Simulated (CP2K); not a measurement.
**GeSiH4OF2 (SMILES [OH][Ge]([F])([F])[SiH3]): PM6**

Aim: the vertical electron affinity of GeSiH4OF2 at PM6, from 2 runs. 

The results are computed with CP2K 2026.2.

3 further runs of the same task are left out: 2 that didn't finish, 1 set aside as unsound or not needed.

## Step 1: The system as given

The species is GeSiH4OF2 (9 atoms), meant as a singlet with charge 0. SMILES: `[OH][Ge]([F])([F])[SiH3]`. The shape comes from a force field and isn't a relaxed structure. This is one conformer, not always the lowest.

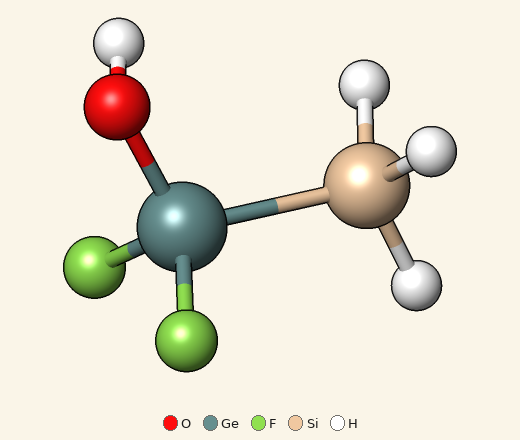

The structure, seen from a chosen angle (oxygen red, germanium teal, fluorine green, silicon light orange, hydrogen white).

## Step 2: Energy and gradient at PM6

File run.inp:

```
&FORCE_EVAL
  METHOD QS
  &DFT
    &QS
      METHOD PM6
      EPS_DEFAULT 1.0E-10
      &SE
        &COULOMB
          CUTOFF [angstrom] 50
          RC_RANGE [angstrom] 0
        &END COULOMB
        &EXCHANGE
          CUTOFF [angstrom] 50
          RC_RANGE [angstrom] 0
        &END EXCHANGE
      &END SE
    &END QS
    &POISSON
      PERIODIC NONE
      POISSON_SOLVER ANALYTIC
    &END POISSON
    &SCF
      SCF_GUESS ATOMIC
      EPS_SCF 1.0E-07
      MAX_SCF 80
      &DIAGONALIZATION
        ALGORITHM STANDARD
      &END DIAGONALIZATION
      &MIXING
        METHOD DIRECT_P_MIXING
        ALPHA 0.4
      &END MIXING
    &END SCF
    &PRINT
      &MOMENTS
        PERIODIC F
        REFERENCE COM
        MAX_MOMENT 1
      &END MOMENTS
      &MO ON
        ENERGIES T
        OCCUPATION_NUMBERS T
        NDIGITS 6
        &EACH
          QS_SCF 0
        &END EACH
        ADD_LAST NUMERIC
      &END MO
      &HIRSHFELD OFF
      &END HIRSHFELD
    &END PRINT
  &END DFT
  &SUBSYS
    &CELL
      ABC 14.6 14.4 14.4
      PERIODIC NONE
    &END CELL
    &COORD
      O      0.721500     1.914900    -0.479100
      Ge     0.720800     0.176800    -0.660300
      F      0.505300    -0.252200    -2.364600
      F      2.338500    -0.410900    -0.070700
      Si    -0.992300    -0.768900     0.552300
      H      0.796700     2.137600     0.476900
      H     -0.922600    -2.222800     0.436400
      H     -2.244600    -0.242600     0.064500
      H     -0.834700    -0.378200     2.027500
    &END COORD
    &TOPOLOGY
      &CENTER_COORDINATES
      &END CENTER_COORDINATES
    &END TOPOLOGY
  &END SUBSYS
  &PRINT
    &FORCES ON
    &END FORCES
  &END PRINT
&END FORCE_EVAL

&GLOBAL
  PROJECT_NAME run
  RUN_TYPE ENERGY_FORCE
  PRINT_LEVEL MEDIUM
&END GLOBAL
```

Started as:

```bash
$ OMP_NUM_THREADS=1 cp2k.psmp -i run.inp > run.out 2>&1
```

What it wrote:

```text
CP2K| version string:                                       CP2K version 2026.2
 CP2K| Input file name                                                   run.inp

 GLOBAL| Basis set file name                                           BASIS_SET
 GLOBAL| Potential file name                                           POTENTIAL
 GLOBAL| Coordinate file name                                      __STD_INPUT__
 GLOBAL| Method name                                                        CP2K
 GLOBAL| Project name                                                        run
 GLOBAL| Run type                                                   ENERGY_FORCE
 GLOBAL| FFT library                                                       FFTW3
 GLOBAL| Diagonalization library                                       ScaLAPACK
 GLOBAL| Global print level                                               MEDIUM
 GLOBAL| Total number of message passing processes                             1
 GLOBAL| Number of threads for this process                                    1
 GLOBAL| CPU model name                                                  UNKNOWN

 CELL| Volume [angstrom^3]:                                          3027.456000
 CELL| Vector a [angstrom]:      14.600     0.000     0.000   |a| =    14.600000
 CELL| Vector b [angstrom]:       0.000    14.400     0.000   |b| =    14.400000
 CELL| Vector c [angstrom]:       0.000     0.000    14.400   |c| =    14.400000
 CELL| Angle (b,c), alpha [degree]:                                    90.000000
 CELL| Angle (a,c), beta  [degree]:                                    90.000000
 CELL| Angle (a,b), gamma [degree]:                                    90.000000
 CELL| Numerically orthorhombic:                                             YES
 CELL| Periodicity                                                          NONE

 GENERATE|  Preliminary Number of Bonds generated:                             0
 GENERATE|  Achieved consistency in connectivity generation.

                                   2008 - 2015

 SEMIEMPIRICAL|                             Coulomb Integral cutoff/taper values
 SEMIEMPIRICAL| Cutoff [a.u.]                                             94.486
 SEMIEMPIRICAL| Taper  [a.u.]                                             94.486
 SEMIEMPIRICAL| Range  [a.u.]                                              0.000

 SEMIEMPIRICAL|                            Exchange Integral cutoff/taper values
 SEMIEMPIRICAL| Cutoff [a.u.]                                             94.486
 SEMIEMPIRICAL| Taper  [a.u.]                                             94.486
 SEMIEMPIRICAL| Range  [a.u.]                                              0.000

 ATOMIC KIND INFORMATION

  1. Atomic kind: O                                     Number of atoms:       1

     Orbital Basis Set                                             Oxygen_STO-6G

       Number of orbital shell sets:                                           2
       Number of orbital shells:                                               2
       Number of primitive Cartesian functions:                               12
       Number of Cartesian basis functions:                                    4
       Number of spherical basis functions:                                    4
       Norm type:                                                              2

     AE Potential information for                                         Oxygen
       Gaussian exponent of the core charge distribution:               3.753049
       Electronic configuration (s p d ...):                       2   4   0   0

  2. Atomic kind: Ge                                    Number of atoms:       1

     Orbital Basis Set                                          Germanium_STO-6G

       Number of orbital shell sets:                                           2
       Number of orbital shells:                                               2
       Number of primitive Cartesian functions:                               12
       Number of Cartesian basis functions:                                    4
       Number of spherical basis functions:                                    4
       Norm type:                                                              2

     AE Potential information for                                      Germanium
       Gaussian exponent of the core charge distribution:               1.343725
       Electronic configuration (s p d ...):                       2   2   0   0

  3. Atomic kind: F                                     Number of atoms:       2

     Orbital Basis Set                                           Fluorine_STO-6G

       Number of orbital shell sets:                                           2
       Number of orbital shells:                                               2
       Number of primitive Cartesian functions:                               12
       Number of Cartesian basis functions:                                    4
       Number of spherical basis functions:                                    4
       Norm type:                                                              2

     AE Potential information for                                       Fluorine
       Gaussian exponent of the core charge distribution:               3.858025
       Electronic configuration (s p d ...):                       2   5   0   0

  4. Atomic kind: Si                                    Number of atoms:       1

     Orbital Basis Set                                            Silicon_STO-6G

       Number of orbital shell sets:                                           3
       Number of orbital shells:                                               3
       Number of primitive Cartesian functions:                               18
       Number of Cartesian basis functions:                                   10
       Number of spherical basis functions:                                    9
       Norm type:                                                              2

     AE Potential information for                                        Silicon
       Gaussian exponent of the core charge distribution:               1.623245
       Electronic configuration (s p d ...):                       2   2   0   0

  5. Atomic kind: H                                     Number of atoms:       4

     Orbital Basis Set                                           Hydrogen_STO-6G

       Number of orbital shell sets:                                           1
       Number of orbital shells:                                               1
       Number of primitive Cartesian functions:                                6
       Number of Cartesian basis functions:                                    1
       Number of spherical basis functions:                                    1
       Norm type:                                                              2

     AE Potential information for                                       Hydrogen
       Gaussian exponent of the core charge distribution:              12.500000
       Electronic configuration (s p d ...):                       1   0   0   0

 MOLECULE KIND INFORMATION

 All atoms are their own molecule, skipping detailed information

 TOTAL NUMBERS AND MAXIMUM NUMBERS

  Total number of            - Atomic kinds:                                   5
                             - Atoms:                                          9
                             - Shell sets:                                    15
                             - Shells:                                        15
                             - Primitive Cartesian functions:                 90
                             - Cartesian basis functions:                     30
                             - Spherical basis functions:                     29

  Maximum angular momentum of the orbital basis functions:                     2

 MODULE QUICKSTEP: ATOMIC COORDINATES IN ANGSTROM

   Atom Kind Element         X             Y             Z       Z(eff)     Mass
      1    1 O     8      7.974550      9.157500      6.889450   6.0000  15.9994
      2    2 Ge   32      7.973850      7.419400      6.708250   4.0000  72.6400
      3    3 F     9      7.758350      6.990400      5.003950   7.0000  18.9984
      4    3 F     9      9.591550      6.831700      7.297850   7.0000  18.9984
      5    4 Si   14      6.260750      6.473700      7.920850   4.0000  28.0855
      6    5 H     1      8.049750      9.380200      7.845450   1.0000   1.0079
      7    5 H     1      6.330450      5.019800      7.804950   1.0000   1.0079
      8    5 H     1      5.008450      7.000000      7.433050   1.0000   1.0079
      9    5 H     1      6.418350      6.864400      9.396050   1.0000   1.0079

 SCF PARAMETERS         Density guess:                                    ATOMIC
                        --------------------------------------------------------
                        max_scf:                                              80
                        max_scf_history:                                       0
                        max_diis:                                              4
                        --------------------------------------------------------
                        eps_scf:                                        1.00E-07
                        eps_scf_history:                                0.00E+00
                        eps_diis:                                       1.00E-01
                        eps_eigval:                                     1.00E-05
                        --------------------------------------------------------
                        level_shift [a.u.]:                             0.000000
                        --------------------------------------------------------
                        Mixing method:                           DIRECT_P_MIXING
                        --------------------------------------------------------
                        No outer SCF

 PW_GRID| Information for grid number                                          1
 PW_GRID| Cutoff [a.u.]                                                      1.0
 PW_GRID| spherical cutoff:                                                   NO
 PW_GRID|   Bounds   1             -7       7                Points:          15
 PW_GRID|   Bounds   2             -7       7                Points:          15
 PW_GRID|   Bounds   3             -7       7                Points:          15
 PW_GRID| Volume element (a.u.^3)   6.053         Volume (a.u.^3)     20430.2860
 PW_GRID| Grid span                                                    FULLSPACE

 POISSON| Solver                                                        ANALYTIC
 POISSON| Periodicity                                                       NONE

 Extrapolation method: initial_guess

 Number of electrons:                                                         32
 Number of occupied orbitals:                                                 16
 Number of molecular orbitals:                                                16

 Number of orbital functions:                                                 29
 Number of independent orbital functions:                                     29

 SCF WAVEFUNCTION OPTIMIZATION

  Step     Update method      Time    Convergence         Total energy    Change
  ------------------------------------------------------------------------------
     1 P_Mix/Diag. 0.40E+00    0.0     0.78328393       -47.7356107505 -4.77E+01
     2 P_Mix/Diag. 0.40E+00    0.0     0.47273761       -49.4639974626 -1.73E+00
     3 P_Mix/Diag. 0.40E+00    0.0     0.30481019       -50.6479410815 -1.18E+00
     4 P_Mix/Diag. 0.40E+00    0.0     0.19667456       -51.4198038132 -7.72E-01
     5 P_Mix/Diag. 0.40E+00    0.0     0.12700744       -51.9091846710 -4.89E-01
     6 P_Mix/Diag. 0.40E+00    0.0     0.09087031       -52.2144938404 -3.05E-01
     7 DIIS/Diag.  0.11E-01    0.0     0.13609341       -52.4031707749 -1.89E-01
     8 P_Mix/Diag. 0.40E+00    0.0     0.00190720       -52.7027489049 -3.00E-01
     9 DIIS/Diag.  0.18E-03    0.0     0.00173475       -52.7027568469 -7.94E-06
    10 DIIS/Diag.  0.27E-03    0.0     0.00079937       -52.7027761994 -1.94E-05
    11 DIIS/Diag.  0.41E-03    0.0     0.00092405       -52.7027710255  5.17E-06
    12 DIIS/Diag.  0.30E-03    0.0     0.00148338       -52.7027770369 -6.01E-06
    13 DIIS/Diag.  0.59E-03    0.0     0.00300150       -52.7027678500  9.19E-06
    14 DIIS/Diag.  0.47E-05    0.0     0.00001425       -52.7027799060 -1.21E-05
    15 DIIS/Diag.  0.18E-05    0.0     0.00000558       -52.7027799063 -3.16E-10
    16 DIIS/Diag.  0.71E-06    0.0     0.00000335       -52.7027799063 -5.18E-11
    17 DIIS/Diag.  0.16E-06    0.0     0.00000030       -52.7027799063 -1.34E-11
    18 DIIS/Diag.  0.99E-07    0.0     0.00000016       -52.7027799063 -1.07E-13
    19 DIIS/Diag.  0.65E-07    0.0     0.00000005       -52.7027799063 -5.68E-14

  *** SCF run converged in    19 steps ***

  Core-core repulsion energy [eV]:                           2014.07005966158886
  Core Hamiltonian energy [eV]:                             -2441.71517924642831
  Two-electron integral energy [eV]:                        -2012.94090950828445
  Electronic energy [eV]:                                   -3448.18563400057019

  Total energy [eV]:                                        -1434.11557433898156

  Atomic reference energy [eV]:                              1435.37085013645492
  Heat of formation [kcal/mol]:                                28.94734986335099

 MO| EIGENVALUES AND OCCUPATION NUMBERS
 MO|
 MO|  Index      Eigenvalue [a.u.]        Eigenvalue [eV]             Occupation
 MO|      1              -1.411629             -38.412383               2.000000
 MO|      2              -1.385868             -37.711386               2.000000
 MO|      3              -1.064174             -28.957659               2.000000
 MO|      4              -0.763915             -20.787176               2.000000
 MO|      5              -0.694249             -18.891482               2.000000
 MO|      6              -0.615573             -16.750580               2.000000
 MO|      7              -0.553574             -15.063524               2.000000
 MO|      8              -0.544720             -14.822571               2.000000
 MO|      9              -0.536214             -14.591120               2.000000
 MO|     10              -0.525396             -14.296756               2.000000
 MO|     11              -0.501026             -13.633605               2.000000
 MO|     12              -0.496296             -13.504903               2.000000
 MO|     13              -0.469651             -12.779845               2.000000
 MO|     14              -0.463412             -12.610072               2.000000
 MO|     15              -0.456438             -12.420308               2.000000
 MO|     16              -0.385260             -10.483454               2.000000
 MO| Sum:                                                              32.000000
 MO| E(Fermi):           -0.385260 a.u.        -10.483454 eV

 POPULATION ANALYSIS

  # Atom   Element   Kind        Atomic population                    Net charge
       1      O         1                 6.739677                     -0.739677
       2      Ge        2                 2.688160                      1.311840
       3      F         3                 7.493434                     -0.493434
       4      F         3                 7.543105                     -0.543105
       5      Si        4                 3.796204                      0.203796
       6      H         5                 0.663308                      0.336692
       7      H         5                 1.023737                     -0.023737
       8      H         5                 1.027736                     -0.027736
       9      H         5                 1.024639                     -0.024639
 # Total charge                          32.000000                     -0.000000

 SE_DIPOLE| Dipole type                                             non-periodic
 SE_DIPOLE| Moment [a.u.]           1.49643776       0.22198387      -1.55196667
 SE_DIPOLE| Moment [Debye]          3.80356503       0.56422666      -3.94470544
 SE_DIPOLE| Derivative [a.u.]       0.00000000       0.00000000       0.00000000

 ENERGY| Total FORCE_EVAL ( QS ) energy [hartree]            -52.702779906338577

 FORCES| Atomic forces [hartree/bohr]
 FORCES|   Atom     x               y               z               |f|
 FORCES|      1  4.57781025E-03  1.08449592E-02  1.79668274E-02   2.14796735E-02
 FORCES|      2  1.60441020E-02 -3.82764260E-02 -1.06671584E-02   4.28519109E-02
 FORCES|      3  7.29282511E-03  7.17373609E-03  1.09563470E-02   1.49896407E-02
 FORCES|      4 -2.35996310E-02  1.22431117E-02 -1.16135654E-02   2.90122607E-02
 FORCES|      5  1.45767818E-03 -4.77641881E-03  2.67785187E-02   2.72401921E-02
 FORCES|      6  3.68712988E-03  1.70378461E-02 -1.11723148E-02   2.07051623E-02
 FORCES|      7  8.70095772E-04 -9.24189458E-03 -2.37415371E-03   9.58155979E-03
 FORCES|      8 -1.18145703E-02  6.07793565E-03 -7.00004780E-03   1.50175245E-02
 FORCES|      9  1.48456007E-03 -1.08284942E-03 -1.28744530E-02   1.30049230E-02
 FORCES| Sum     6.43582410E-16  1.12063137E-15  6.93889390E-16
 FORCES| Total atomic force                                       1.46679769E-15

 MEMORY| Estimated peak process memory [MiB]                                 138

 -------------------------------------------------------------------------------
 ----                             MULTIGRID INFO                            ----
 -------------------------------------------------------------------------------
 total grid count     :          3660              cutoff [a.u.]            1.00

 -------------------------------------------------------------------------------
 -                                                                             -
 -                                T I M I N G                                  -
 -                                                                             -
 -------------------------------------------------------------------------------
 SUBROUTINE                       CALLS  ASD         SELF TIME        TOTAL TIME
                                MAXIMUM       AVERAGE  MAXIMUM  AVERAGE  MAXIMUM
 CP2K                                 1  1.0    0.003    0.003    0.036    0.036
 qs_forces                            1  2.0    0.000    0.000    0.028    0.028
 qs_energies                          1  3.0    0.000    0.000    0.026    0.026
 scf_env_do_scf                       1  4.0    0.000    0.000    0.024    0.024
 scf_env_do_scf_inner_loop           19  5.0    0.001    0.001    0.024    0.024
 qs_scf_new_mos                      19  6.0    0.000    0.000    0.016    0.016
 calculate_dm_sparse                 19  7.0    0.000    0.000    0.008    0.008
 cp_dbcsr_plus_fm_fm_t               19  8.0    0.000    0.000    0.008    0.008
 rebuild_ks_matrix                   20  6.8    0.000    0.000    0.007    0.007
 build_se_fock_matrix                20  7.8    0.000    0.000    0.007    0.007
 dbcsr_multiply_generic              19  9.0    0.001    0.001    0.006    0.006
 qs_ks_update_qs_env                 19  6.0    0.000    0.000    0.006    0.006
 build_fock_matrix_coulomb           20  8.8    0.002    0.002    0.005    0.005
 qs_init_subsys                       1  2.0    0.001    0.001    0.004    0.004
 eigensolver_simple                  19  7.0    0.001    0.001    0.003    0.003
 -------------------------------------------------------------------------------

 -------------------------------------------------------------------------------
```

Run time: 0.26 s. Hardware: 1 thread of Arm Neoverse V1, shared host.

(Part 1 of 2 ends here.)
